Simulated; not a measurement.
# Thickness series of a Mo/GaN/ZrN junction

Aim: the conductance of Mo/GaN/ZrN junctions as the barrier thickens. The lower electrode is Mo bcc(001), the upper one ZrN rock salt(001); the barrier is GaN zinc blende(001) (Ga and N faces). In the first transport cell, after relaxation, the nearest pair of electrode and barrier is Mo–Ga at 2.81 Å, at a slant, at the lower face and Zr–N at 2.22 Å, at a slant, at the upper one. All share a net of side 3.184 Å, which strains the lower electrode by +1.1 %, the upper one by -2.1 % and the barrier by -1.0 %, against typed lattice constants near PBE's. The first steps treat the bulk electrodes alone.

Program: an electronic-structure code. Level of theory: PBE DFT, plane waves, PAW files, in the first sound run; inputs show where later runs differ. Results are calculated unless marked as measured.

### Step 1. The structure

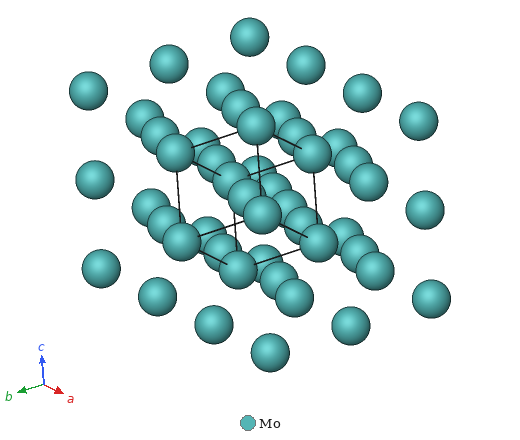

The starting structure, seen from a free direction (molybdenum teal). 3×2×2 cells are drawn. Some periodic images of atoms are drawn too.

### Step 2. Layer spacing of the electrode, 2 atoms, electrode Mo bcc(001)

The electrode is held to the junction's net and relaxed along the normal; its spacing is used for the ideal lead layers.

input.yaml

```yaml
crystal:
  lattice:
    - [3.184, 0.0, 0.0]
    - [0.0, 3.184, 0.0]
    - [0.0, 0.0, 3.1262]
  atoms:
    - { symbol: Mo, position: [0.0, 0.0, 0.0] }
    - { symbol: Mo, position: [0.5, 0.5, 0.5] }
kpoints:
  mp_grid: { grid: [10, 10, 10] }
scf:
  occupations: { method: fermi_dirac, width: 0.1 }
  max_iter: 150
hamiltonian:
  xc: pbe
relax:
  f_tol: 0.01
  max_steps: 40
  cell: { fix: [a, b, angles] }
```

The run is started by

```sh
dft run input.yaml --threads 4 --pin off --max-ram 10240MiB --backend cpu --events-out ev --progress --plain --runs-dir out
```

Numbers of over 12 decimals in the logs are rounded to 6 here.

Log:

```text
Engine: dft, aarch64-unknown-linux-gnu
Pseudopotentials: kind: paw
Pseudopotential: Mo, paw, valence charge 14, recommended cutoff 420 eV (normal), Mo.paw
Functional definition: PBE
  parameter kappa = 0.804
  parameter beta = 0.066725
  exchange = pbe_x(kappa = kappa, mu = beta*pi^2/3)
  correlation = pbe_c(beta = beta)
Crystal: 2 atoms, lattice volume = 31.693 Å³
Basis set: ecut = 420 eV, 619 PW (Γ), exchange–correlation on 48×48×48 points (8 copies of the dense FFT grid, shifted against one another)
Bands: 18, of which v1, the nominal top of the filled ones, is band 14 counted from 1 (13 counted from 0)
Symmetry: 32 space group operations
Space group: I4/mmm (ITA 139), of the structure as read, at distance tolerance 3.2e-5 Å
k-points: 126 of 1000
Non-local potential: Mo, projectors of the file, l = 0: 3, l = 1: 2, l = 2: 2, l = 3: 1
PAW form: soft (Blöchl's): semilocal exchange-correlation on the pseudo side does not see the compensation charge
PAW one-centre angular grid: Mo, 590 points (default); XC on 64 Gauss nodes
Initial density: superposition of atomic densities (neutral atoms: chi_scale 0, normalization atom), corrected by the library's trained network
Initial wavefunctions: pseudopotential atomic-orbital guess
Functional: x = pbe(κ = 0.804, μ = 0.219515), c = pbe(β = 0.066725)
SCF iter   1: F=—  HF=-9912.060120 eV  |F-HF|=—  |Δ(HF+E_count)|=         —  Δρ=2.39e-3  dr2=8.43e-4  ethr=1.77e-3  ⟨swp⟩=5.1  Hψ=10003  notcnv=0
preconditioner: auto → none  [metal: Δε(μ)=0.032 eV  Ē_g=4.553 eV  σ=0.100 eV  W_gap=0.08  n_scr=6 (ndim 8)  ℏωp=22.8 eV  f_vac=0.000  D(μ)=1.26/eV (n_scr^D=6)  sad-step TF]
SCF iter   2: F=—  HF=-9912.060311 eV  |F-HF|=—  |Δ(HF+E_count)|=   1.91e-4  Δρ=1.45e-3  dr2=3.15e-4  ethr=3.01e-6  ⟨swp⟩=2.1  Hψ=4323  notcnv=0
SCF iter   3: F=—  HF=-9912.060345 eV  |F-HF|=—  |Δ(HF+E_count)|=   3.36e-5  Δρ=3.50e-4  dr2=2.94e-5  ethr=1.13e-6  ⟨swp⟩=1.8  Hψ=3628  notcnv=0
SCF iter   4: F=—  HF=-9912.060335 eV  |F-HF|=—  |Δ(HF+E_count)|=   9.69e-6  Δρ=1.34e-4  dr2=1.99e-6  ethr=1.05e-7  ⟨swp⟩=2.9  Hψ=4102  notcnv=0
SCF iter   5: F=—  HF=-9912.060336 eV  |F-HF|=—  |Δ(HF+E_count)|=   1.01e-6  Δρ=3.60e-5  dr2=2.61e-7  ethr=7.12e-9  ⟨swp⟩=2.0  Hψ=4054  notcnv=0
SCF iter   6: F=-9912.060336 eV  HF=-9912.060336 eV  |F-HF|=2.18e-8  |Δ(HF+E_count)|=   1.01e-7  Δρ=1.21e-5  dr2=2.54e-8  ethr=3.57e-10  ⟨swp⟩=4.0  Hψ=7719  notcnv=0
SCF 1 converged in 6 iterations: F = -9912.060336 eV  dr2 = 2.54e-8
  greatest PAW one-centre occupation: 0.998 electrons in one spin orbital (limit 2), on the Mo atom at site 1 (counted from 0), in its partial waves of l = 0
relax step   1: F+E_penalty+E_count = -9912.06033604 eV  Δ(F+E_penalty+E_count) = +0.000e0 eV  max|allowed force component| = 4.585e-30 eV/Å  Δτ_max = 0.0000 Å  P = -1.032 GPa  Ω = 31.693 Å³  fix = [a, b, alpha, beta, gamma]  reactions: a -2.885, b -2.885 GPa  (6 SCF iters, dr2 threshold 1.00e-7 eV, accepted)
Crystal: 2 atoms, lattice volume = 32.321 Å³
Initial density: handed on by an earlier stage of this run
Initial wavefunctions: those handed on with the density
iter 1 solved again at ethr=1.89e-6 eV; its pass at ethr=3.10e-3 eV (dr2=5.29e-4 eV) is discarded
SCF iter   1: F=—  HF=-9912.052958 eV  |F-HF|=—  |Δ(HF+E_count)|=         —  Δρ=2.33e-3  dr2=5.29e-4  ethr=1.89e-6  ⟨swp⟩=2.0  Hψ=14473  notcnv=0
preconditioner: auto → none  [metal: Δε(μ)=0.089 eV  Ē_g=4.448 eV  σ=0.100 eV  W_gap=0.22  n_scr=6 (ndim 8)  ℏωp=22.6 eV  f_vac=0.000  D(μ)=1.28/eV (n_scr^D=6)]
SCF iter   2: F=—  HF=-9912.053056 eV  |F-HF|=—  |Δ(HF+E_count)|=   9.86e-5  Δρ=1.16e-3  dr2=1.30e-4  ethr=1.89e-6  ⟨swp⟩=1.0  Hψ=2268  notcnv=0
SCF iter   3: F=—  HF=-9912.053100 eV  |F-HF|=—  |Δ(HF+E_count)|=   4.36e-5  Δρ=5.87e-5  dr2=8.24e-7  ethr=4.66e-7  ⟨swp⟩=1.0  Hψ=2268  notcnv=0
iter 4 did not close the SCF: its close was put off for the readings that it lacked (scf_convergence_deferred on its scf_iter line)
SCF iter   4: F=-9912.053100 eV  HF=-9912.053100 eV  |F-HF|=2.70e-9  |Δ(HF+E_count)|=   1.46e-7  Δρ=1.50e-5  dr2=1.88e-8  ethr=2.94e-9  ⟨swp⟩=2.0  Hψ=3978  notcnv=0
iter 5 did not close the SCF: its close was put off for the readings that it lacked (scf_convergence_deferred on its scf_iter line)
SCF iter   5: F=-9912.053100 eV  HF=-9912.053100 eV  |F-HF|=4.87e-10  |Δ(HF+E_count)|=   4.55e-9  Δρ=3.44e-6  dr2=8.83e-10  ethr=6.70e-11  ⟨swp⟩=2.1  Hψ=3014  notcnv=0
SCF iter   6: F=-9912.053100 eV  HF=-9912.053100 eV  |F-HF|=1.82e-12  |Δ(HF+E_count)|=  5.78e-10  Δρ=2.92e-7  dr2=1.08e-11  ethr=3.15e-12  ⟨swp⟩=1.0  Hψ=7002  notcnv=0
SCF 2 converged in 6 iterations: F = -9912.053100 eV  dr2 = 1.08e-11
relax step   2: F+E_penalty+E_count = -9912.05309992 eV  Δ(F+E_penalty+E_count) = +7.236e-3 eV  max|allowed force component| = 1.597e-29 eV/Å  Δτ_max = 0.0000 Å  P = -5.840 GPa  Ω = 32.321 Å³  energy of the carried Pulay correction = -1.797e-4 eV  fix = [a, b, alpha, beta, gamma]  (6 SCF iters, dr2 threshold 2.00e-7 eV, rejected (line search))
Crystal: 2 atoms, lattice volume = 31.885 Å³
iter 1 solved again at ethr=8.74e-7 eV; its pass at ethr=3.10e-3 eV (dr2=2.45e-4 eV) is discarded
SCF iter   1: F=—  HF=-9912.061729 eV  |F-HF|=—  |Δ(HF+E_count)|=         —  Δρ=1.61e-3  dr2=2.48e-4  ethr=8.74e-7  ⟨swp⟩=2.1  Hψ=14427  notcnv=0
preconditioner: auto → none  [metal: Δε(μ)=0.045 eV  Ē_g=4.519 eV  σ=0.100 eV  W_gap=0.11  n_scr=6 (ndim 8)  ℏωp=22.8 eV  f_vac=0.000  D(μ)=1.26/eV (n_scr^D=6)]
SCF iter   2: F=—  HF=-9912.061776 eV  |F-HF|=—  |Δ(HF+E_count)|=   4.61e-5  Δρ=8.02e-4  dr2=6.13e-5  ethr=8.74e-7  ⟨swp⟩=1.0  Hψ=2268  notcnv=0
SCF iter   3: F=—  HF=-9912.061798 eV  |F-HF|=—  |Δ(HF+E_count)|=   2.28e-5  Δρ=3.67e-5  dr2=3.01e-7  ethr=2.19e-7  ⟨swp⟩=1.0  Hψ=2268  notcnv=0
SCF iter   4: F=—  HF=-9912.061798 eV  |F-HF|=—  |Δ(HF+E_count)|=   5.22e-7  Δρ=1.12e-5  dr2=9.77e-9  ethr=1.08e-9  ⟨swp⟩=2.0  Hψ=3997  notcnv=0
SCF iter   5: F=—  HF=-9912.061798 eV  |F-HF|=—  |Δ(HF+E_count)|=   2.51e-9  Δρ=2.01e-6  dr2=3.37e-10  ethr=3.49e-11  ⟨swp⟩=2.1  Hψ=3024  notcnv=0
SCF iter   6: F=-9912.061798 eV  HF=-9912.061798 eV  |F-HF|=5.46e-12  |Δ(HF+E_count)|=  1.96e-10  Δρ=2.24e-7  dr2=6.03e-12  ethr=1.00e-12  ⟨swp⟩=5.1  Hψ=10105  notcnv=0
SCF 3 converged in 6 iterations: F = -9912.061798 eV  dr2 = 6.03e-12
relax step   3: F+E_penalty+E_count = -9912.06179785 eV  Δ(F+E_penalty+E_count) = -1.462e-3 eV  max|allowed force component| = 3.106e-30 eV/Å  Δτ_max = 0.0000 Å  P = -2.562 GPa  Ω = 31.885 Å³  energy of the carried Pulay correction = -5.520e-5 eV  fix = [a, b, alpha, beta, gamma]  reactions: a -3.784, b -3.784 GPa  (6 SCF iters, accepted)
[...]
relax step   4: F+E_penalty+E_count = -9912.06180331 eV  Δ(F+E_penalty+E_count) = -5.465e-6 eV  max|allowed force component| = 1.893e-29 eV/Å  Δτ_max = 0.0000 Å  P = -2.497 GPa  Ω = 31.876 Å³  energy of the carried Pulay correction = -5.281e-5 eV  fix = [a, b, alpha, beta, gamma]  reactions: a -3.745, b -3.745 GPa  (6 SCF iters, dr2 threshold 3.52e-8 eV, accepted)
Initial wavefunctions: pseudopotential atomic-orbital guess (no wavefunctions were taken with the density)
iter 1 solved again at ethr=4.63e-8 eV; its pass at ethr=3.10e-3 eV (dr2=1.30e-5 eV) is discarded
SCF iter   1: F=—  HF=-9912.061849 eV  |F-HF|=—  |Δ(HF+E_count)|=         —  Δρ=4.59e-5  dr2=2.48e-8  ethr=4.63e-8  ⟨swp⟩=3.0  Hψ=16360  notcnv=0
SCF iter   2: F=—  HF=-9912.061855 eV  |F-HF|=—  |Δ(HF+E_count)|=   5.19e-6  Δρ=2.27e-5  dr2=5.33e-9  ethr=8.85e-11  ⟨swp⟩=2.1  Hψ=3800  notcnv=0
SCF iter   3: F=—  HF=-9912.061855 eV  |F-HF|=—  |Δ(HF+E_count)|=   2.35e-7  Δρ=1.60e-6  dr2=1.03e-10  ethr=1.90e-11  ⟨swp⟩=2.3  Hψ=3666  notcnv=0
iter 4 did not close the SCF: its close was put off for the readings that it lacked (scf_convergence_deferred on its scf_iter line)
SCF iter   4: F=-9912.061855 eV  HF=-9912.061855 eV  |F-HF|=1.27e-11  |Δ(HF+E_count)|=   1.05e-9  Δρ=2.29e-7  dr2=2.18e-12  ethr=1.00e-12  ⟨swp⟩=2.6  Hψ=3797  notcnv=0
iter 5 did not close the SCF: its close was put off for the readings that it lacked (scf_convergence_deferred on its scf_iter line)
SCF iter   5: F=-9912.061855 eV  HF=-9912.061855 eV  |F-HF|=0.00e0  |Δ(HF+E_count)|=  1.64e-11  Δρ=2.98e-8  dr2=7.86e-14  ethr=1.00e-12  ⟨swp⟩=1.0  Hψ=2268  notcnv=0
iter 6 did not close the SCF: its close was put off for the readings that it lacked (scf_convergence_deferred on its scf_iter line)
SCF iter   6: F=-9912.061855 eV  HF=-9912.061855 eV  |F-HF|=1.82e-12  |Δ(HF+E_count)|=    0.00e0  Δρ=3.29e-9  dr2=1.01e-15  ethr=1.00e-12  ⟨swp⟩=1.0  Hψ=2268  notcnv=0
iter 7 did not close the SCF: its close was put off for the readings that it lacked (scf_convergence_deferred on its scf_iter line)
SCF iter   7: F=-9912.061855 eV  HF=-9912.061855 eV  |F-HF|=0.00e0  |Δ(HF+E_count)|=  3.64e-12  Δρ=6.56e-10  dr2=8.59e-17  ethr=1.00e-12  ⟨swp⟩=1.0  Hψ=2268  notcnv=0
SCF iter   8: F=-9912.061855 eV  HF=-9912.061855 eV  |F-HF|=1.82e-12  |Δ(HF+E_count)|=    0.00e0  Δρ=1.84e-10  dr2=5.34e-18  ethr=1.00e-12  ⟨swp⟩=1.0  Hψ=5042  notcnv=0
SCF 5 converged in 8 iterations: F = -9912.061855 eV  dr2 = 5.34e-18
relax step   5: F+E_penalty+E_count = -9912.06185487 eV  Δ(F+E_penalty+E_count) = -5.156e-5 eV  max|allowed force component| = 6.587e-29 eV/Å  Δτ_max = 0.0000 Å  P = -2.498 GPa  Ω = 31.876 Å³  fix = [a, b, alpha, beta, gamma]  reactions: a -3.746, b -3.746 GPa  stress off target by 4.27e-4 GPa on what of the cell is left free  SCF on the basis re-selected at this cell (its energy is not comparable with the rows above)  (8 SCF iters)
basis re-selected at this cell: Δ(F+E_penalty+E_count) = -5.156e-5 eV, ΔP = -0.001 GPa vs the last step (what re-selecting the basis moved, of the pressure what is left beyond the Pulay correction that the steps carried, after the strain that the cell walked since its last selection, with what the two solves' SCF thresholds leave and, on support functions, any second-order correction that the steps lacked; it is no m [...]
SCF converged after 8 iterations
Free energy (F): -9912.061855 eV
Harris-Foulkes:  -9912.061855 eV  (|F-HF|=1.82e-12)
Internal energy: -9912.019671 eV  (E = F + TS)
E sigma→0 (E₀):  -9912.040763 eV
Entropy (-TS):   -0.042184 eV (-21.092 meV/atom)
Fermi energy:    20.658623 eV
--- Per-component energies (eV) ---
  E_band       = -122.215886
  E_kinetic    = 880.475112
  E_local      = -1595.839531  (includes V_loc(G=0)·N_el)
  E_nonlocal   = 285.054135
  E_hartree    = 526.648629
  E_xc         = -366.694783
  E_vxc        = -457.634482  (∫ρ·V_xc dr)
  E_paw        = -6402.291177  (= ΣΔE_a)
  E_vpaw       = -287.568464  (= ΣTr[D̂ρ^β])
  E_aug_tail   = 0.000085  (compensation charges beyond the density's cutoff)
  E_ewald      = -3239.372141
  E_smearing   = -0.042184  (= −TS)
  E_closure    = 0.000000  (closes the sum)
  Σ components = -9912.061855   (vs F -9912.061855, Δ=0.00e0)
--- Forces (eV/Å), atoms counted from 1 ---
  atom   1  Mo    -0.00000000    -0.00000000     0.00000000
  atom   2  Mo     0.00000000    -0.00000000     0.00000000
  max |Σ_I F_I| component: 8.28e-29 eV/Å
--- Stress (GPa, compression-positive) ---
       -3.746375      -0.000000       0.000000
       -0.000000      -3.746375       0.000000
        0.000000       0.000000      -0.000427
  P = ⅓ Tr σ = -2.4977 GPa (-24.977 kbar)
--- Band table (eV; the first three rows and the last of 126) ---
  k-point 0: bands = [... 10 lower, 15.3637, 19.2166, 19.3582, 19.3582, 22.1685, 22.3502, 24.4907, 24.4907]
  k-point 1: bands = [... 10 lower, 15.5545, 19.3139, 19.3361, 19.3361, 22.0653, 22.2800, 23.8894, 23.8894]
  k-point 2: bands = [... 10 lower, 16.0677, 19.3050, 19.3050, 19.6022, 21.3067, 22.5955, 22.7284, 22.7284]
  k-point 125: bands = [... 10 lower, 18.0324, 18.0324, 18.1051, 18.1051, 22.9637, 22.9637, 23.0593, 23.0593]
--- Relaxed structure (4 steps of the walk, 3 accepted, 1 SCFs on fresh bases) ---
  F+E_penalty+E_count = -9912.06185487 eV   max|allowed force component| = 6.587e-29 eV/Å   (the final SCF, on the basis selected at the relaxed cell)
  cell:  # Å, volume = 31.8762 Å³
    - [3.184, 0, 0.0]
    - [0, 3.184, 0.0]
    - [0.0, 0.0, 3.144276]
  atoms:
    - { symbol: Mo, position: [0.0, 0.0, 0.0] }
    - { symbol: Mo, position: [0.500000, 0.500000, 0.5] }
```

Elapsed: 5.3 s, on 4 threads of Arm Neoverse V1, shared host; peak memory 0.37 GiB; 19 s of CPU time.

Step by step:

```
step  energy less that of the first step (eV)  largest force component (eV/Å)  pressure (GPa)  volume (Å³)
   1                                   0.0000                          0.0000           -1.03        31.69
   2                                   0.0072                          0.0000           -5.84        32.32
   3                                  -0.0015                          0.0000           -2.56        31.88
   4                                  -0.0015                          0.0000           -2.50        31.88
  5*                                  -0.0015                          0.0000           -2.50        31.88
```

Relaxation steps marked * repeat the geometry before them on a plane-wave basis chosen anew for their cell, so energy and pressure can jump there. Relaxation step 2 was tried and not accepted.

Forces are held to the 32 operations that the run works with; a distortion that breaks them can't arise in this run.

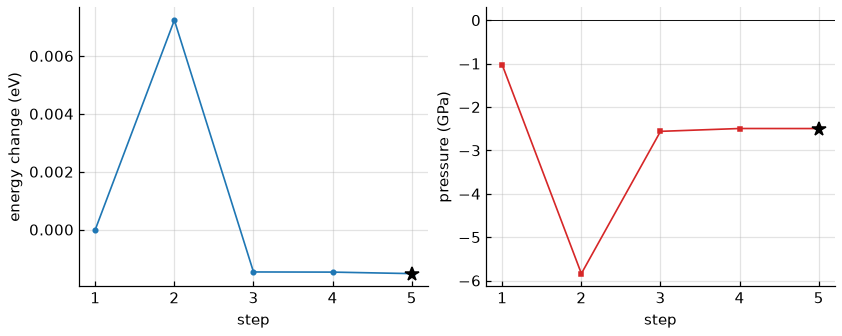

Energy and pressure along the relaxation. Stars mark steps on a basis chosen anew.

```
conventional cell, symmetrised  before  after  change
                         a (Å)   3.184  3.184  +0.0 %
                         b (Å)   3.184  3.184  +0.0 %
                         c (Å)   3.126  3.144  +0.6 %
              volume (Å³/atom)   15.85  15.94  +0.6 %
```

The relaxed structure:

```cif
data_structure
_symmetry_space_group_name_H-M 'P 1'
_symmetry_Int_Tables_number 1
_cell_length_a 3.1840
_cell_length_b 3.1840
_cell_length_c 3.1443
_cell_angle_alpha 90.000
_cell_angle_beta 90.000
_cell_angle_gamma 90.000
_cell_volume 31.88
loop_
_atom_site_label
_atom_site_type_symbol
_atom_site_fract_x
_atom_site_fract_y
_atom_site_fract_z
_atom_site_occupancy
Mo1 Mo 0.00000 0.00000 0.00000 1
Mo2 Mo 0.50000 0.50000 0.50000 1
```

Numbers from this step:

- free energy: -9912.0619 eV
- Fermi energy: 20.66 eV
- pressure: -2.498 GPa

(Part 1 of 7 ends here.)

[Logs are printed without paths, hosts, clocks, repeated set-up lines and the standing remarks that a program may print on its own settings, such as how far it seeks lower states.]

[Hosts, paths, dates, database ids (printed as entryN), source tags and the programs' standing remarks are cut or masked in the printed files.]
